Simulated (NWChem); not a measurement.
**InNH2Cl: property calculation (part 1 of 2)**

- system: InNH2Cl, multiplicity 2, SMILES [NH2][In][Cl]
- method: PBE0/SBKJC-VDZ, UKS, core potentials SBKJC-VDZ (NWChem 7.3.0)

The geometry comes from this level: PBE0-D4/def2-TZVP.

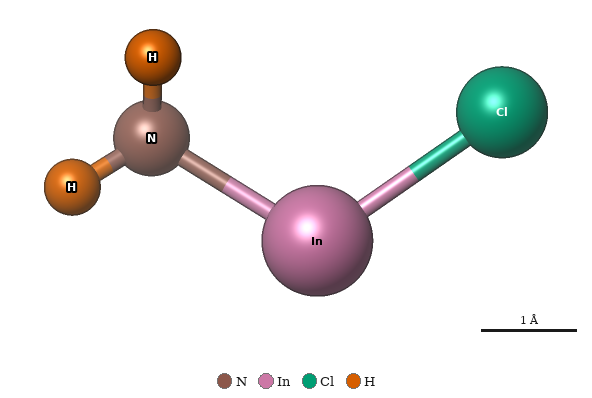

**Figure 1.** The input geometry (ball-and-stick view, seen on its broad side). Sticks mark near contacts. Bond lengths as drawn: Cl–In 2.37 Å, H–N 1.01 to 1.02 Å and In–N 2.07 Å.

## Input
```
start clh2inn
title "ClH2InN"
memory 2200 mb
geometry units angstroms noautosym nocenter noautoz
 N       -0.142600       0.808600      -0.493900
 In      -0.411600      -1.217800      -0.153300
 Cl       1.391500      -2.211500       1.018700
 H       -0.999700       1.283800      -0.756700
 H        0.212300       1.263200       0.343800
end
basis spherical bse
 N library SBKJC-VDZ
 In library SBKJC-VDZ
 Cl library SBKJC-VDZ
 H library SBKJC-VDZ
end
ecp bse
 N library SBKJC-VDZ
 In library SBKJC-VDZ
 Cl library SBKJC-VDZ
end
dft
 xc pbe0
 mult 2
 grid fine
 convergence energy 1e-08
 maxiter 100
 mulliken
 noprint "final vectors analysis"
end
property
 dipole
 quadrupole
 mulliken
end
task dft property
```

Machine: 1 thread of Intel Xeon (Granite Rapids), 16 GiB of memory available, shared host.

Launch command:
```bash
nwchem clh2inn.nw > clh2inn.out
```

## Log
```
Northwest Computational Chemistry Package (NWChem) 7.3.0
             --------------------------------------------------------

           Job information
           ---------------

    nwchem branch   = 7.3.0
    use scalapack   = T
    input           = clh2inn.nw
    prefix          = clh2inn.
    data base       = ./clh2inn.db
    status          = startup
    nproc           =        1

           Memory information
           ------------------

    heap     =     72089594 doubles =      550.0 Mbytes
    stack    =     72089599 doubles =      550.0 Mbytes
    global   =    144179200 doubles =     1100.0 Mbytes (distinct from heap & stack)
    total    =    288358393 doubles =     2200.0 Mbytes
    verify   = yes
    hardfail = no

           Directory information
           ---------------------

  0 permanent = .
  0 scratch   = .

                                NWChem Input Module
                                -------------------

                                      ClH2InN
                                      -------

 Scaling coordinates for geometry "geometry" by  1.889725989
 (inverse scale =  0.529177249)

                             Geometry "geometry" -> ""
                             -------------------------

 Output coordinates in angstroms (scale by  1.889725989 to convert to a.u.)

  No.       Tag          Charge          X              Y              Z
 ---- ---------------- ---------- -------------- -------------- --------------
    1 N                    7.0000    -0.14260000     0.80860000    -0.49390000
    2 In                  49.0000    -0.41160000    -1.21780000    -0.15330000
    3 Cl                  17.0000     1.39150000    -2.21150000     1.01870000
    4 H                    1.0000    -0.99970000     1.28380000    -0.75670000
    5 H                    1.0000     0.21230000     1.26320000     0.34380000

      Atomic Mass
      -----------

      N                 14.003070
      In               114.904100
      Cl                34.968850
      H                  1.007825

 Effective nuclear repulsion energy (a.u.)     322.3904244944

            Nuclear Dipole moment (a.u.)
            ----------------------------
        X                 Y               Z
 ---------------- ---------------- ----------------
     3.2153687696  -168.2999414059    11.2174134682

            XYZ format geometry
            -------------------
     5
 geometry
 N                    -0.14260000     0.80860000    -0.49390000
 In                   -0.41160000    -1.21780000    -0.15330000
 Cl                    1.39150000    -2.21150000     1.01870000
 H                    -0.99970000     1.28380000    -0.75670000
 H                     0.21230000     1.26320000     0.34380000

 ==============================================================================
                                internuclear distances
 ------------------------------------------------------------------------------
       center one      |      center two      | atomic units |  angstroms
 ------------------------------------------------------------------------------
    2 In               |   1 N                |     3.91619  |     2.07236
    3 Cl               |   2 In               |     4.47677  |     2.36901
    4 H                |   1 N                |     1.91740  |     1.01464
    5 H                |   1 N                |     1.92191  |     1.01703
 ------------------------------------------------------------------------------
                         number of included internuclear distances:          4
 ==============================================================================

 ==============================================================================
                                 internuclear angles
 ------------------------------------------------------------------------------
        center 1       |       center 2       |       center 3       |  degrees
 ------------------------------------------------------------------------------
    2 In               |   1 N                |   4 H                |   113.01
    2 In               |   1 N                |   5 H                |   110.30
    4 H                |   1 N                |   5 H                |   107.38
    1 N                |   2 In               |   3 Cl               |   113.12
 ------------------------------------------------------------------------------
                            number of included internuclear angles:          4
 ==============================================================================

                      Basis "ao basis" -> "" (spherical)
                      -----
  [basis functions not shown]

 Summary of "ao basis" -> "" (spherical)
 ------------------------------------------------------------------------------
       Tag                 Description            Shells   Functions and Types
 ---------------- ------------------------------  ------  ---------------------
 N                         SBKJC-VDZ                 4        8   2s2p
 In                        SBKJC-VDZ                11       31   4s4p3d
 Cl                        SBKJC-VDZ                 4        8   2s2p
 H                         SBKJC-VDZ                 2        2   2s

                 ECP       "ecp basis" -> "" (cartesian)
                -----
  [basis functions not shown]

                              NWChem Property Module
                              ----------------------

                                      ClH2InN

  itol2e modified to match energy
  convergence criterion.

                                 NWChem DFT Module
                                 -----------------

                                      ClH2InN

 Summary of "ao basis" -> "ao basis" (spherical)
 ------------------------------------------------------------------------------
       Tag                 Description            Shells   Functions and Types
 ---------------- ------------------------------  ------  ---------------------
 N                         SBKJC-VDZ                 4        8   2s2p
 In                        SBKJC-VDZ                11       31   4s4p3d
 Cl                        SBKJC-VDZ                 4        8   2s2p
 H                         SBKJC-VDZ                 2        2   2s

  Caching 1-el integrals

            General Information
            -------------------
          SCF calculation type: DFT
          Wavefunction type:  spin polarized.
          No. of atoms     :     5
          No. of electrons :    35
           Alpha electrons :    18
            Beta electrons :    17
          Charge           :     0
          Spin multiplicity:     2
          Use of symmetry is: off; symmetry adaption is: off
          Maximum number of iterations: 100
          AO basis - number of functions:    51
                     number of shells:    23
          Convergence on energy requested:  1.00D-08
          Convergence on density requested:  1.00D-05
          Convergence on gradient requested:  5.00D-04

              XC Information
              --------------
                         PBE0 Method XC Functional
                     Hartree-Fock (Exact) Exchange  0.250
          PerdewBurkeErnzerhof Exchange Functional  0.750
            Perdew 1991 LDA Correlation Functional  1.000 local
           PerdewBurkeErnz. Correlation Functional  1.000 non-local

             Grid Information
             ----------------
          Grid used for XC integration:  fine
          Radial quadrature: Mura-Knowles
          Angular quadrature: Lebedev.
          Tag              B.-S. Rad. Rad. Pts. Rad. Cut. Ang. Pts.
          ---              ---------- --------- --------- ---------
          N                   0.65       70          11.0       590
          In                  1.55      141           9.0       974
          Cl                  1.00      123          11.0       770
          H                   0.35       60          12.0       590
          Grid pruning is: on
          Number of quadrature shells:   454
          Spatial weights used:  Erf1

          Convergence Information
          -----------------------
          Convergence aids based upon iterative change in
          total energy or number of iterations.
          Levelshifting, if invoked, occurs when the
          HOMO/LUMO gap drops below (HL_TOL):  1.00D-02
          DIIS, if invoked, will attempt to extrapolate
          using up to (NFOCK): 10 stored Fock matrices.

                    Damping( 0%)  Levelshifting(0.5)       DIIS
                  --------------- ------------------- ---------------
          dE  on:    start            ASAP                start
          dE off:    2 iters        100 iters           100 iters

      Screening Tolerance Information
      -------------------------------
          Density screening/tol_rho:  1.00D-11
          AO Gaussian exp screening on grid/accAOfunc:  18
          CD Gaussian exp screening on grid/accCDfunc:  20
          XC Gaussian exp screening on grid/accXCfunc:  20
          Schwarz screening/accCoul:  1.00D-09

      Superposition of Atomic Density Guess
      -------------------------------------

 Sum of atomic energies:        -251.22053437

      Non-variational initial energy
      ------------------------------

 Total energy =    -213.583116
 1-e energy   =    -534.781102
 2-e energy   =     240.751504
 HOMO         =      -0.169879
 LUMO         =       0.043043

   Time after variat. SCF:      0.2

     ---------------------------------------------
      Total Density - Mulliken Population Analysis
     ---------------------------------------------

    Atom       Charge   Shell Charges
 -----------   ------   -------------------------------------------------------
    1 N    5     6.20   1.28  3.24  0.38  1.31
    2 In  21    19.92   0.83  3.37  1.14  2.58  0.53  0.33  0.95  0.16  6.23  3.03  0.77
    3 Cl   7     7.60   1.50  4.03  0.44  1.62
    4 H    1     0.64   0.37  0.26
    5 H    1     0.64   0.37  0.27

     --------------------------------------------
      Spin Density - Mulliken Population Analysis
     --------------------------------------------

    Atom       Charge   Shell Charges
 -----------   ------   -------------------------------------------------------
    1 N    5     0.18   0.02  0.14 -0.02  0.04
    2 In  21     0.72   0.01  0.00 -0.01 -0.00  0.10  0.04  0.51  0.06  0.01  0.00 -0.01
    3 Cl   7     0.09   0.01  0.08 -0.01  0.01
    4 H    1     0.01   0.00  0.01
    5 H    1     0.01   0.00  0.01
   Time prior to 1st pass:      0.2

 Grid_pts file          = ./clh2inn.gridpts.0
 Record size in doubles =  12289        No. of grid_pts per rec  =   3070
 Max. records in memory =    160        Max. recs in file   = *********

           Memory utilization after 1st SCF pass:
           Heap Space remaining (MW):       36.56            36559002
          Stack Space remaining (MW):       72.09            72088980
```

Cost: the NWChem run behind this (5 atoms in its input) took 9 s of wall time on one thread of Intel Xeon 6975P-C (Granite Rapids). The machine was shared with other jobs.
